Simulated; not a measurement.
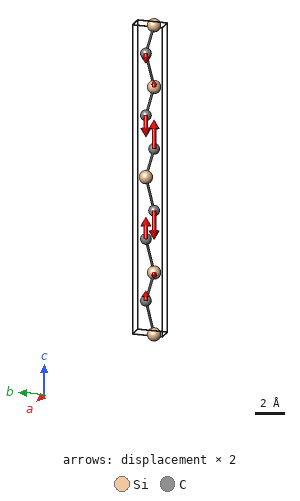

A relaxation of crystalline Si2C3 (a generated structure, set up in P-6m2) (coarse preliminary run). The starting structure is drawn; red arrows show the displacements (the part carried along by the change of the cell is left out), 2 times their true length.

The picture is a ball-and-stick view of the cell of the calculation, seen from a free direction.

Computed with an electronic-structure code, DFT PBE, scalar-relativistic, plane waves, PAW. Set-up: plane-wave cutoff 420 eV; k-point mesh 6 × 6 × 1; occupations gaussian; smearing width 0.1 eV; no spin polarisation; cell and atoms relaxed; force threshold 0.04 eV/Å; at most 70 steps.

Question: Which element moves most?

Answer: Carbon: up to 1.06 Å, against 0.22 Å for silicon.

Question: What happened in the run?

Answer: The largest moves relative to the cell, 1.06 Å, are those of C atoms. Largest moves by element: C 1.06 Å, Si 0.22 Å. The drawn cell changes as follows: a = b 2.674 → 2.766 Å (+3.5 %), c 22.233 → 14.037 Å (−36.9 %); the volume changes by −32.4 %. Among the contacts that change: C–Si 4.447 → 1.967 Å, C–Si 4.447 → 2.002 Å, Si–Si 4.447 → 2.584 Å, C–C 2.707 → 1.664 Å. New near contacts form: C–C (2.71 → 1.66 Å), C–Si (4.45 → 1.97 Å), C–Si (4.45 → 2.00 Å). The space group stays P-6m2 (No. 187). Over 21 accepted moves (22 points after the start) the energy falls by 2542 meV per atom. Largest force component: 0.41 eV/Å at the start, 0.021 eV/Å at the end. The pressure goes from −20.27 to 0.08 GPa. At 1 point the geometry stayed and the basis and grid were re-selected for the new cell (energy shift of 0.5 meV per atom at most each time). The run took 92 s on 1 thread of Intel(R) Xeon(R) Processor @ 2.70GHz, with other jobs on the host, peak memory 0.36 GiB.

Limits of the set-up: the k-point mesh may be coarse for a cell with partly filled bands.
